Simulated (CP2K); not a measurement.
# CH6AlFSi (SMILES C[SiH2][AlH][F]) at GFN2-xTB

Aim: the vertical ionisation energy of CH6AlFSi at GFN2-xTB, from 2 runs. 

The results are computed with CP2K 2026.2.

2 further runs of the same task are left out: 2 set aside as unsound or not needed.

**1. The molecule**

CH6AlFSi: 10 atoms, total charge 0, spin state singlet. As SMILES, `C[SiH2][AlH][F]`. The shape is that of a PBE0-D4/def2-TZVP optimisation. This is one conformer, not always the lowest.

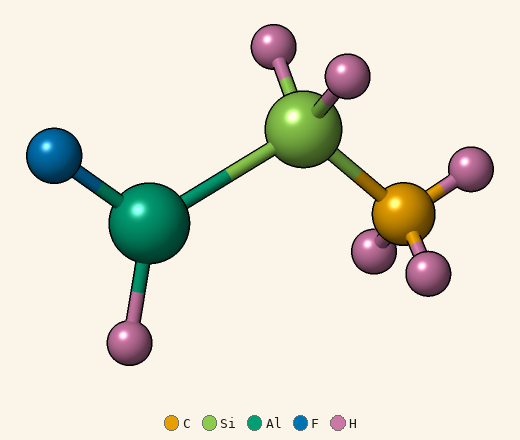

Viewed from a chosen angle; carbon amber, silicon green, aluminium teal, fluorine blue, hydrogen pink.

**2. The energy at GFN2-xTB**

Input file molecule.xyz:

```xyz
10

C      0.209300     1.522100    -0.549700
Si    -0.487300     0.185700     0.578100
Al     0.320500    -2.061900     0.018500
F     -0.271300    -3.324400     0.910100
H     -0.171000     2.504900    -0.262800
H     -0.069900     1.340800    -1.589900
H      1.299800     1.551100    -0.495300
H     -1.978700     0.198000     0.509600
H     -0.129200     0.490400     1.995500
H      1.361100    -2.457900    -1.111000
```

Input file qs.inp:

```
&FORCE_EVAL
  METHOD Quickstep
  &DFT
    &QS
      METHOD XTB
      EPS_DEFAULT 1.0E-10
      &XTB
        GFN_TYPE TBLITE
        &TBLITE
          METHOD GFN2
        &END TBLITE
        CHECK_ATOMIC_CHARGES F
      &END XTB
    &END QS
    &POISSON
      PERIODIC NONE
      POISSON_SOLVER ANALYTIC
    &END POISSON
    &SCF
      SCF_GUESS ATOMIC
      EPS_SCF 1.0E-06
      MAX_SCF 150
      ADDED_MOS 8
      &DIAGONALIZATION
        ALGORITHM STANDARD
      &END DIAGONALIZATION
      &MIXING
        METHOD DIRECT_P_MIXING
        ALPHA 0.4
      &END MIXING
    &END SCF
    &PRINT
      &MOMENTS
        PERIODIC F
        REFERENCE COM
        MAX_MOMENT 1
      &END MOMENTS
      &MO ON
        ENERGIES T
        OCCUPATION_NUMBERS T
        NDIGITS 6
        &EACH
          QS_SCF 0
        &END EACH
        ADD_LAST NUMERIC
      &END MO
      &HIRSHFELD OFF
      &END HIRSHFELD
    &END PRINT
  &END DFT
  &SUBSYS
    &CELL
      ABC 19.3 21.8 19.6
      PERIODIC NONE
    &END CELL
    &TOPOLOGY
      COORD_FILE_NAME molecule.xyz
      COORD_FILE_FORMAT XYZ
      &CENTER_COORDINATES
      &END CENTER_COORDINATES
    &END TOPOLOGY
  &END SUBSYS
&END FORCE_EVAL

&GLOBAL
  PROJECT qs
  RUN_TYPE ENERGY
  PRINT_LEVEL MEDIUM
&END GLOBAL
```

Command:

```bash
$ OMP_NUM_THREADS=1 cp2k.psmp -i qs.inp -o qs.out
```

Standard output:

```text
CP2K| version string:                                       CP2K version 2026.2
[...]
 GLOBAL| Method name                                                        CP2K
[...]
 GLOBAL| Run type                                                         ENERGY
[...]
                             - Atoms:                                         10
[...]
                             - Spherical basis functions:                     32
[...]
 Number of electrons:                                                         24
[...]
  *** SCF run converged in    17 steps ***
[...]
  Fermi energy:                                                -0.26219546691370
[...]
 TB_DIPOLE| Moment [Debye]         -0.30039494       1.82523027       0.04415206
 TB_DIPOLE| Derivative [a.u.]       0.00000000       0.00000000       0.00000000
[...]
 ENERGY| Total FORCE_EVAL ( QS ) energy [hartree]            -12.802240715146958
[...]
```

Run time: 1.2 s. Hardware: 1 thread of Intel Xeon at 2.70GHz, shared host; peak memory 0.19 GiB.

**3. The doublet cation**

molecule.xyz is that of step 2.

Input file gas.inp:

```
&GLOBAL
 PROJECT_NAME gas
 RUN_TYPE ENERGY
 PRINT_LEVEL MEDIUM
&END GLOBAL

&FORCE_EVAL
 METHOD QUICKSTEP
 &DFT
  CHARGE 1
  MULTIPLICITY 2
  LSD T
  ! Quickstep
  &QS
   METHOD XTB
   EPS_DEFAULT 1.0E-10
   &XTB
    GFN_TYPE TBLITE
    &TBLITE
     METHOD GFN2
    &END TBLITE
    CHECK_ATOMIC_CHARGES F
   &END XTB
  &END QS
  ! no periodic images
  &POISSON
   PERIODIC NONE
   POISSON_SOLVER ANALYTIC
  &END POISSON
  &SCF
   SCF_GUESS ATOMIC
   EPS_SCF 1.0E-06
   MAX_SCF 150
   ADDED_MOS 8
   &DIAGONALIZATION
    ALGORITHM STANDARD
   &END DIAGONALIZATION
   &MIXING
    METHOD DIRECT_P_MIXING
    ALPHA 0.4
   &END MIXING
   &SMEAR ON
    METHOD FERMI_DIRAC
    ELECTRONIC_TEMPERATURE [K] 300
    FIXED_MAGNETIC_MOMENT 1.0
   &END SMEAR
  &END SCF
  &PRINT
   &MOMENTS
    PERIODIC F
    REFERENCE COM
    MAX_MOMENT 1
   &END MOMENTS
   &MO ON
    ENERGIES T
    OCCUPATION_NUMBERS T
    NDIGITS 6
    &EACH
     QS_SCF 0
    &END EACH
    ADD_LAST NUMERIC
   &END MO
   &HIRSHFELD OFF
   &END HIRSHFELD
  &END PRINT
 &END DFT
 &SUBSYS
  &CELL
   ABC [angstrom] 19.3 21.8 19.6
   PERIODIC NONE
  &END CELL
  &TOPOLOGY
   COORD_FILE_NAME molecule.xyz
   COORD_FILE_FORMAT XYZ
   &CENTER_COORDINATES
   &END CENTER_COORDINATES
  &END TOPOLOGY
 &END SUBSYS
&END FORCE_EVAL
```

Command:

```bash
$ OMP_NUM_THREADS=1 cp2k.psmp -i gas.inp -o gas.out
```

Standard output:

```text
CP2K| version string:                                       CP2K version 2026.2
[...]
 GLOBAL| Method name                                                        CP2K
[...]
 GLOBAL| Run type                                                         ENERGY
[...]
                             - Atoms:                                         10
[...]
                             - Spherical basis functions:                     32
[...]
 Number of electrons:                                                         12
[...]
  *** SCF run converged in    18 steps ***
[...]
  Fermi energy:                                                -0.53152938611861
[...]
 TB_DIPOLE| Moment [Debye]          0.41818435       4.62831144      -1.25307550
 TB_DIPOLE| Derivative [a.u.]       0.00000000       0.00000000       0.00000000
[...]
 ENERGY| Total FORCE_EVAL ( QS ) energy [hartree]            -12.340860466558864
[...]
```

Wall time 1.1 s (1 thread of Intel Xeon at 2.70GHz, shared host); peak memory 0.19 GiB.

**4. What came out**

At GFN2-xTB:

| quantity | value |
| --- | --- |
| singlet CH6AlFSi: total energy | -12.80224 Eh |
| singlet CH6AlFSi: dipole moment (from atomic charges alone) | 1.85 D |
| singlet CH6AlFSi: HOMO energy | -9.81 eV |
| singlet CH6AlFSi: LUMO energy | -6.24 eV |
| singlet CH6AlFSi: HOMO–LUMO gap | 3.57 eV |
| singlet CH6AlFSi: dispersion energy | -12.89 kJ/mol |
| doublet cation: total energy | -12.34086 Eh |
| doublet cation: HOMO energy (highest over α and β) | -15.62 eV |
| doublet cation: LUMO energy (lowest over α and β) | -15.30 eV |
| doublet cation: dispersion energy | -9.75 kJ/mol |
| vertical ionisation energy (to the doublet cation) | 12.555 eV |

Removing an electron at fixed nuclei costs 12.55 eV (290 kcal/mol). No empirical shift is applied, and without it xTB methods put this difference several eV too high. The dipole (singlet CH6AlFSi) comes from point charges on the atoms alone, without atomic dipoles, so it is partial.
